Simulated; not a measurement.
# Geometry relaxation of AsH$_{3}$ (charge +1)

System: AsH$_{3}$, charge +1, multiplicity 2.
Method: PBE0/def2-SVP, UKS.

The geometry comes from this level: PBE0-D4/def2-TZVP.

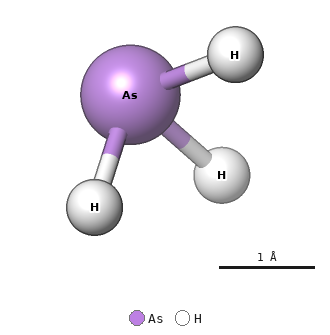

**Figure 1.** The structure as given in the input (ball-and-stick view, seen at a tilt). Bond lengths as drawn: As–H 1.52 Å.

Input
```yaml
crystal:
  periodic: [false, false, false]
  atoms:
    - symbol: As
      position_ang: [-0.215800, 0.487600, -0.346000]
    - symbol: H
      position_ang: [0.349900, 0.630300, 1.059400]
    - symbol: H
      position_ang: [-1.068000, -0.705500, 0.061100]
    - symbol: H
      position_ang: [0.933900, -0.412500, -0.774500]
basis:
  gaussian:
    orbitals: def2-SVP
total_charge: 1
magnetization:
  spin_polarized: true
  initial_magnetization: 1
hamiltonian:
  xc: {name: PBE0}
relax: {}
```

Run on 1 thread of Intel Xeon @ 2.50GHz (Skylake/Cascade Lake), 32 GiB of memory available, shared host.

Launch command:
```bash
dft run run.yaml --threads 1 --pin off --max-ram 3480MiB --events-out events.jsonl --progress --plain --runs-dir runs
```

Log
```
The last accepted step is kept in runs//last_step.txt (removed where the run ends without a failure and the disk answers)
Functional definition: PBE0
  name "PBE0"
  parameter a = 0.25
  parameter kappa = 0.804
  parameter beta = 0.06672455060314922
  exchange = (1 - a)*pbe_x(kappa = kappa, mu = beta*pi^2/3) + a*exact_x
  correlation = pbe_c(beta = beta)
502 factors; integrals over basis functions are off by at most 2.4e-4 eV
mean field evaluation 1: about -60863.8276 eV, gradient 8.8e0 eV
mean field evaluation 2: about -60864.2540 eV, gradient 4.7e0 eV
mean field evaluation 4: about -60864.3953 eV, gradient 1.5e-1 eV
mean field evaluation 8: about -60864.3983 eV, gradient 8.9e-4 eV
mean field -60864.39834157 eV, -2236.7253836818 hartree, gradient 5.5e-5 eV, S^2 0.751646; 0 other end points of the search recorded, 0 dependent functions left out
the calculation of the forces begins
reference -60864.39836051 eV, -2236.7253843779 hartree; 18, 17 occupied and 29, 30 virtual orbitals, 502 factors
relax step   1: F+E_penalty+E_count = -60864.39834157 eV  Δ(F+E_penalty+E_count) = +0.000e0 eV  max|allowed force component| = 2.373e0 eV/Å  Δτ_max = 0.0000 Å  (23 SCF iters, accepted)
these checks for a lower state are left out or cut short: starts, cluster_reference, orbital_swaps, neighbouring_geometries, increment
502 factors; integrals over basis functions are off by at most 2.1e-4 eV
mean field evaluation 16: about -60865.0719 eV, gradient 1.3e-1 eV
mean field -60865.07210117 eV, -2236.7501438904 hartree, gradient 1.5e-5 eV, S^2 0.751658; 0 other end points of the search recorded, 0 dependent functions left out
the calculation of the forces begins
reference -60865.07212043 eV, -2236.7501445980 hartree; 18, 17 occupied and 29, 30 virtual orbitals, 502 factors
relax step   2: F+E_penalty+E_count = -60865.07210117 eV  Δ(F+E_penalty+E_count) = -6.738e-1 eV  max|allowed force component| = 1.087e0 eV/Å  Δτ_max = 0.1947 Å  (28 SCF iters, accepted)
these checks for a lower state are left out or cut short: starts, cluster_reference, orbital_swaps, neighbouring_geometries, increment
502 factors; integrals over basis functions are off by at most 2.8e-4 eV
mean field -60865.14465689 eV, -2236.7528102638 hartree, gradient 1.5e-5 eV, S^2 0.752945; 0 other end points of the search recorded, 0 dependent functions left out
the calculation of the forces begins
reference -60865.14467597 eV, -2236.7528109651 hartree; 18, 17 occupied and 29, 30 virtual orbitals, 502 factors
relax step   3: F+E_penalty+E_count = -60865.14465689 eV  Δ(F+E_penalty+E_count) = -7.256e-2 eV  max|allowed force component| = 2.539e-1 eV/Å  Δτ_max = 0.2000 Å  (27 SCF iters, accepted)
these checks for a lower state are left out or cut short: starts, cluster_reference, orbital_swaps, neighbouring_geometries, increment
502 factors; integrals over basis functions are off by at most 2.5e-4 eV
mean field evaluation 32: about -60865.1704 eV, gradient 7.2e-5 eV
mean field -60865.17044267 eV, -2236.7537578737 hartree, gradient 7.2e-5 eV, S^2 0.752165; 0 other end points of the search recorded, 0 dependent functions left out
the calculation of the forces begins
reference -60865.17046174 eV, -2236.7537585746 hartree; 18, 17 occupied and 29, 30 virtual orbitals, 502 factors
relax step   4: F+E_penalty+E_count = -60865.17044267 eV  Δ(F+E_penalty+E_count) = -2.579e-2 eV  max|allowed force component| = 9.106e-2 eV/Å  Δτ_max = 0.0864 Å  (24 SCF iters, accepted)
these checks for a lower state are left out or cut short: starts, cluster_reference, orbital_swaps, neighbouring_geometries, increment
502 factors; integrals over basis functions are off by at most 2.6e-4 eV
mean field -60865.17134836 eV, -2236.7537911574 hartree, gradient 2.0e-5 eV, S^2 0.752254; 0 other end points of the search recorded, 0 dependent functions left out
the calculation of the forces begins
reference -60865.17136742 eV, -2236.7537918577 hartree; 18, 17 occupied and 29, 30 virtual orbitals, 502 factors
relax step   5: F+E_penalty+E_count = -60865.17134836 eV  Δ(F+E_penalty+E_count) = -9.057e-4 eV  max|allowed force component| = 6.679e-3 eV/Å  Δτ_max = 0.0129 Å  (24 SCF iters, accepted)
```

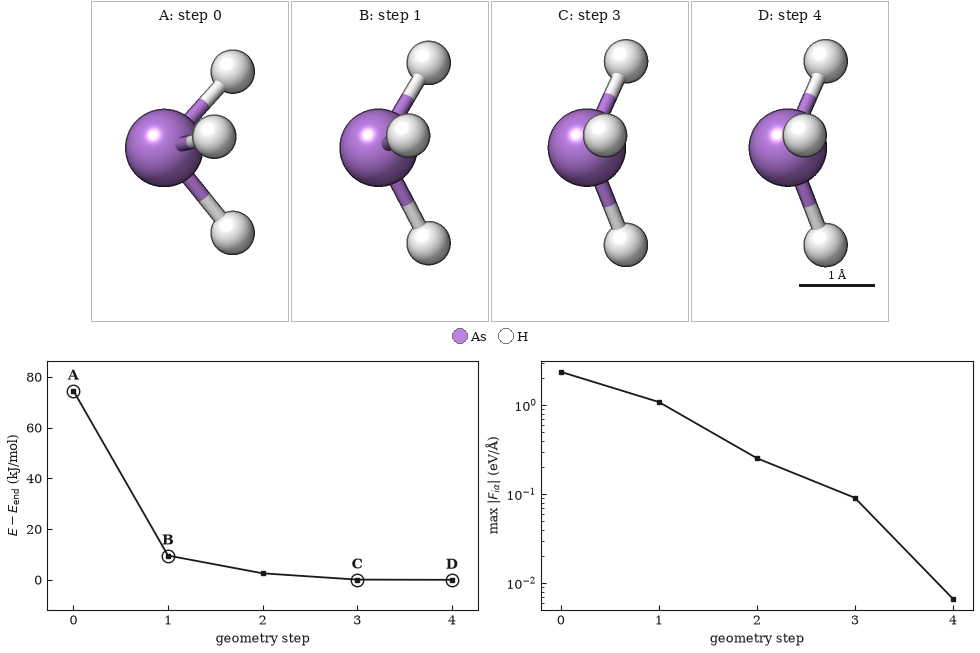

**Figure 2.** Frames of the relaxation (ball-and-stick view, seen at an oblique angle) above the curves, on which the letters mark them (the first geometry is step 0 here and step 1 in the log).

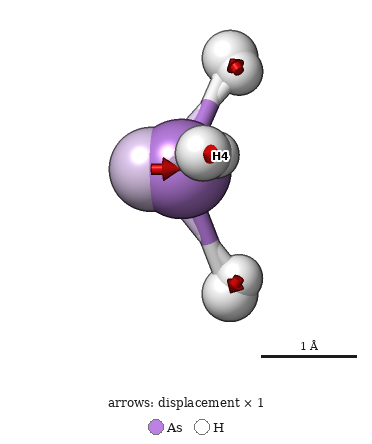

**Figure 3.** Start (faint) and end (solid) with the displacements as red arrows, at true length (ball-and-stick view, seen at an oblique angle). The two geometries are laid on each other by the best rigid fit. The atom that moves furthest after the best rigid fit is As1 (0.32 Å). By element the largest moves are As 0.32 Å, H 0.21 Å. Among the contacts that change: As1–H2 1.522 → 1.500 Å. Among the angles that change: H2–As1–H3 92.0° → 112.5°. Over 4 geometry steps the energy falls by 74.6 kJ/mol. Largest force component: 2.4 eV/Å at the start, 0.0067 eV/Å at the end. (Atoms are counted from 1 in the order of the input.)

```
502 factors; integrals over basis functions are off by at most 2.6e-4 eV
mean field -60865.17134836 eV, -2236.7537911574 hartree, gradient 2.0e-5 eV, S^2 0.752254; 1 other end points of the search recorded, 0 dependent functions left out
the calculation of the forces begins
reference -60865.17136742 eV, -2236.7537918577 hartree; 18, 17 occupied and 29, 30 virtual orbitals, 502 factors
Total energy: -60865.17136742 eV, -2236.7537918577 hartree
Atom 0 at    -0.106736     0.241171    -0.171137 Å, force    -0.001402     0.003204    -0.002235 eV/Å
Atom 1 at     0.352287     0.822895     1.132612 Å, force     0.002206     0.003901     0.006652 eV/Å
Atom 2 at    -1.263136    -0.699003    -0.004762 Å, force    -0.006679    -0.004471     0.000411 eV/Å
Atom 3 at     1.017584    -0.365164    -0.956713 Å, force     0.005875    -0.002634    -0.004829 eV/Å
Dipole moment:     0.039951    -0.090278     0.064056 e Å
```

Trajectory as extended XYZ (Å, eV, eV/Å), 5 frames, from step=1 to step=5
```
4
Properties=species:S:1:pos:R:3:forces:R:3 step=1 energy=-60864.39834
As   -0.2158    0.4876   -0.3460    1.0508  -2.3731   1.6838
H     0.3499    0.6303    1.0594   -0.2046   1.2060  -0.0673
H    -1.0680   -0.7055    0.0611   -0.9468   0.5066  -0.5897
H     0.9339   -0.4125   -0.7745    0.1006   0.6605  -1.0268
4
Properties=species:S:1:pos:R:3:forces:R:3 step=2 energy=-60865.07210
As   -0.1497    0.3382   -0.2400    0.4812  -1.0875   0.7716
H     0.3605    0.7731    1.1347   -0.2183   0.1973  -0.4539
H    -1.2237   -0.7194    0.0194    0.0771   0.4756  -0.2460
H     1.0129   -0.3920   -0.9141   -0.3400   0.4146  -0.0718
4
Properties=species:S:1:pos:R:3:forces:R:3 step=3 energy=-60865.14466
As   -0.0818    0.1848   -0.1311   -0.0930   0.2102  -0.1492
H     0.3513    0.8627    1.1443   -0.0234  -0.2252  -0.1349
H    -1.3017   -0.6946   -0.0195    0.2539   0.0361   0.0603
H     1.0321   -0.3530   -0.9937   -0.1376  -0.0212   0.2238
4
Properties=species:S:1:pos:R:3:forces:R:3 step=4 energy=-60865.17044
As   -0.1111    0.2510   -0.1781    0.0403  -0.0911   0.0647
H     0.3533    0.8185    1.1336   -0.0205   0.0103  -0.0454
H    -1.2600   -0.7015   -0.0023    0.0153   0.0441  -0.0202
H     1.0178   -0.3681   -0.9531   -0.0352   0.0367   0.0009
4
Properties=species:S:1:pos:R:3:forces:R:3 step=5 energy=-60865.17135
As   -0.1067    0.2412   -0.1711   -0.0014   0.0032  -0.0022
H     0.3523    0.8229    1.1326    0.0022   0.0039   0.0067
H    -1.2631   -0.6990   -0.0048   -0.0067  -0.0045   0.0004
H     1.0176   -0.3652   -0.9567    0.0059  -0.0026  -0.0048
```

Results in brief

| quantity | value |
| --- | --- |
| outcome | converged |
| total energy | −2236.753792 hartree |
| basis functions | 47 |
| largest force | 0.008 eV/Å |
| ⟨S²⟩ | 0.752 |
| SCF solution under orbital rotations | stable |
| wall time | 11 s |
| peak memory | 0.13 GiB |
